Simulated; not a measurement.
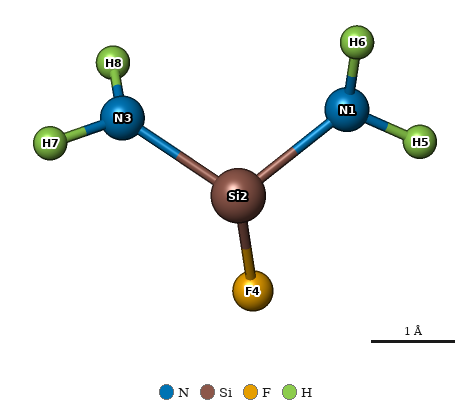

Figure 1. The structure (ball-and-stick view, seen at a tilt; atoms are numbered from 1 in the order of the input).

## Two runs on SiN2H4F

System: SiN2H4F, multiplicity 2, SMILES N[Si](N)F.
Method of run A: UKS PBE0-D4/def2-TZVPP.

The geometry comes from this level: PBE0-D4/def2-TZVP. Text and figures count atoms from 1; the logs count them from 0 in places.

## Input, run A
```yaml
crystal:
  periodic: [false, false, false]
  atoms:
    - {symbol: N, position_ang: [-0.814887, 1.031548, -0.359921]}
    - {symbol: Si, position_ang: [0.517196, -0.020652, -0.581303]}
    - {symbol: N, position_ang: [0.780327, -0.793311, 0.910744]}
    - {symbol: F, position_ang: [0.045291, -0.971205, -1.794021]}
    - {symbol: H, position_ang: [-1.331659, 1.348943, -1.165022]}
    - {symbol: H, position_ang: [-0.763789, 1.744723, 0.350151]}
    - {symbol: H, position_ang: [1.648595, -1.254787, 1.120505]}
    - {symbol: H, position_ang: [0.011127, -1.142260, 1.463168]}
basis:
  gaussian: {orbitals: def2-TZVPP}
magnetization: {spin_polarized: true, initial_magnetization: 1}
hamiltonian: {xc: pbe0, dispersion: d4}
output: {orbitals: {seedname: orbitals}}
```

Hardware: 4 CPU threads, shared host.

## Output (run A)
```
Functional definition: PBE0
  parameter a = 0.25
  parameter kappa = 0.804
  parameter beta = 0.06672455060314922
  exchange = (1 - a)*pbe_x(kappa = kappa, mu = beta*pi^2/3) + a*exact_x
  correlation = pbe_c(beta = beta)
993 factors; their error is unknown
mean field evaluation 1: about -13623.1637 eV, gradient 5.9e1 eV
mean field evaluation 2: about -13607.8058 eV, gradient 8.1e1 eV
mean field evaluation 4: about -13635.3585 eV, gradient 4.9e0 eV
mean field evaluation 8: about -13635.4375 eV, gradient 5.8e-2 eV
mean field evaluation 16: about -13635.4715 eV, gradient 1.1e-4 eV
mean field -13635.47147684 eV, -501.0943343193 hartree, gradient 1.2e-5 eV, S^2 0.751913; 0 other end points of the search recorded, 0 dependent functions left out
reference -13635.47150457 eV, -501.0943353386 hartree; 21, 20 occupied and 170, 171 virtual orbitals, 993 factors
Total energy: -13635.59008995 eV, -501.0986932709 hartree
```

Run B used a changed input.

## The two runs side by side

```csv
quantity,run A,run B
outcome,converged,converged
total energy (hartree),−501.098693,−500.719710
HOMO (eV),−5.62,−5.35
LUMO (eV),−1.62,−1.43
⟨S²⟩,0.752,0.752
basis functions,191,80
wall time (shared host),4.1 s,1.1 s
```

What was changed in the input?

The change (lines with − go, lines with + come):
```diff
-  gaussian: {orbitals: def2-TZVPP}
+  gaussian: {orbitals: def2-SVP}
```

The total energy of run B is 237.8 kcal/mol higher, which measures the change of settings and not a stability. The HOMO goes from −5.62 to −5.35 eV. The LUMO goes from −1.62 to −1.43 eV. The basis functions go from 191 to 80.

## Output (run B)
```
Functional definition: PBE0
  parameter a = 0.25
  parameter kappa = 0.804
  parameter beta = 0.06672455060314922
  exchange = (1 - a)*pbe_x(kappa = kappa, mu = beta*pi^2/3) + a*exact_x
  correlation = pbe_c(beta = beta)
790 factors; integrals over basis functions are off by at most 9.2e-4 eV
mean field evaluation 1: about -13615.3319 eV, gradient 5.0e1 eV
mean field evaluation 2: about -13605.3900 eV, gradient 6.7e1 eV
mean field evaluation 4: about -13625.0106 eV, gradient 3.5e0 eV
mean field evaluation 8: about -13625.1587 eV, gradient 1.5e-1 eV
mean field evaluation 16: about -13625.1588 eV, gradient 1.1e-4 eV
mean field -13625.15882259 eV, -500.7153512660 hartree, gradient 3.5e-5 eV, S^2 0.751676; 0 other end points of the search recorded, 0 dependent functions left out
reference -13625.15884806 eV, -500.7153522018 hartree; 21, 20 occupied and 59, 60 virtual orbitals, 790 factors
Total energy: -13625.27743344 eV, -500.7197101342 hartree
```
